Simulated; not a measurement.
# Layer-resolved density of states of O/Li(100)

The density of states of O/Li(100), projected onto the atoms of each layer (PBE, 5 × 5 k-points in the plane). Symbols along the top name the layers, the dashed line is the Fermi level. The brightest or darkest 1 % of values share one colour.

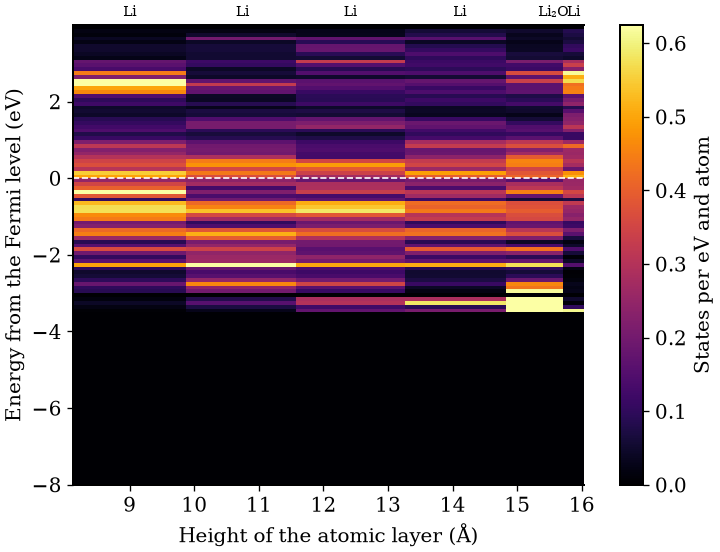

Within 1 eV of the Fermi level the Li layer at 9.0 Å has the most states, 0.38 per eV and atom, and the Li layers at 10.7, 12.4, 14.1 and 15.9 Å the fewest, 0.29. There is one O atom to 48.7 Å² of surface. O sits on the upper face alone, at bridge sites; whether it would rather sit elsewhere isn't told here. The lower face is bare.

Unless a measurement is named, the values are calculated.

Cost of the run (relaxation of atoms and DOS, PBE, Li20O, 21 atoms, k-mesh 5×5×1, cutoff 420 eV): 2.5 min of wall time on 4 threads of Intel Xeon 6975P-C (Granite Rapids), shared host.
